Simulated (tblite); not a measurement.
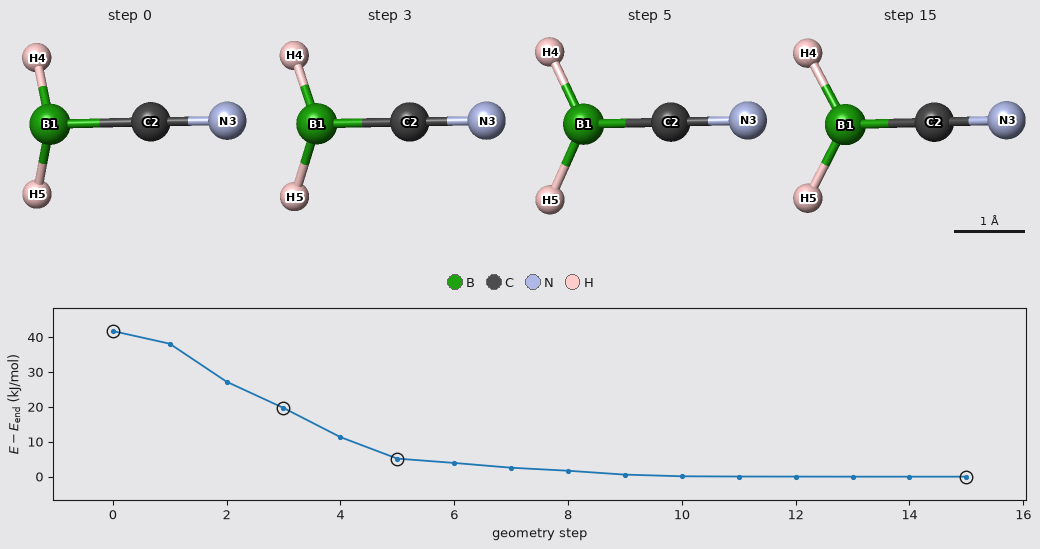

Frames of a relaxation of CH₂BN (charge −1, multiplicity 2), marked on the history of the run. Style: ball-and-stick. Shown at a tilt.

Theory: GFN2-xTB geometry optimisation, gas phase (tblite 0.8.0). 

What happens along the run?

The largest move after the best rigid fit is that of B1, 0.34 Å. Largest moves by element: B 0.34 Å, H 0.17 Å, N 0.12 Å, C 0.07 Å. Some distances before and after: B1–C2 1.532 → 1.464 Å, C2–N3 1.169 → 1.188 Å, B1–H5 1.191 → 1.210 Å. Bond angles that change, for instance: C2–B1–H4 109.2° → 120.9°, C2–B1–H5 110.1° → 120.9°, H4–B1–H5 109.2° → 118.3°. The energy falls by 41.8 kJ/mol in 15 geometry steps. The run took 0.03 s on 1 thread of Arm Neoverse V2, on a shared host. From step 0 to 3: B1 moves most (0.11 Å), energy −22.1 kJ/mol. From step 3 to 5: B1 moves most (0.19 Å), energy −14.5 kJ/mol. From step 5 to 15: C2 moves most (0.10 Å), energy −5.18 kJ/mol.
